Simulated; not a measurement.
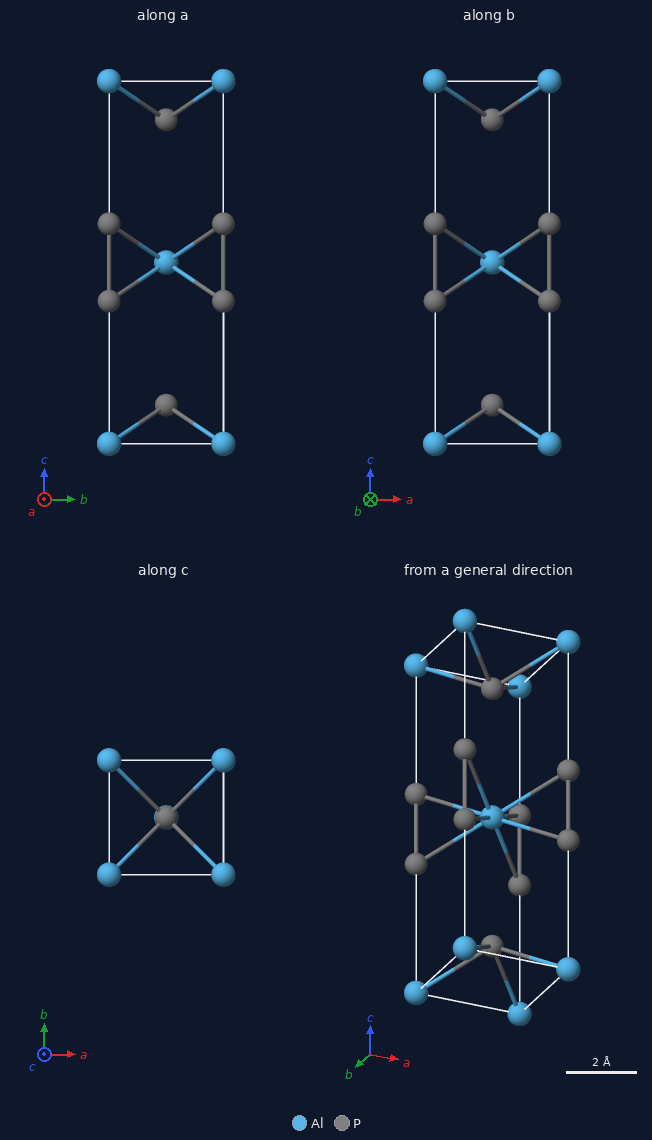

The figure gives a ball-and-stick picture of the atoms, viewed along the a axis, along the b axis, along the c axis and from a general direction. The edges of the conventional unit cell are marked.

Sticks mark Al–P up to 2.96 Å, P–P up to 2.48 Å (cut-off distances).

What is the formula unit?

Answer. AlP2. The cell holds 2 Al, 4 P, counting shared atoms by their share.

Identify the Bravais lattice.

Answer. Body-centred tetragonal.

State the space group and its number.

Answer. I4/mmm (No. 139), with Al on 2a and P on 4e.

What is the coordination of Al?

Answer. Eight P in a distorted cubic arrangement at about 2.6 Å.

What is the topology of the bonding, in broad terms?

Answer. The contacts within bonding distance build AlP2 layers parallel to (001).

The initial geometry was a textbook structure type filled with these elements (whether it is the usual form wasn't checked). Atoms and cell were optimised with DFT PBE, scalar-relativistic, plane waves, PAW.

Run time: the PBE cell relaxation behind this (3 atoms in its input) took 3.4 min (wall time) on one thread of Intel Xeon Platinum 8259CL (Skylake/Cascade Lake), with a peak memory of 0.74 GiB. The host was shared, so the time is rough. The program was a development build.
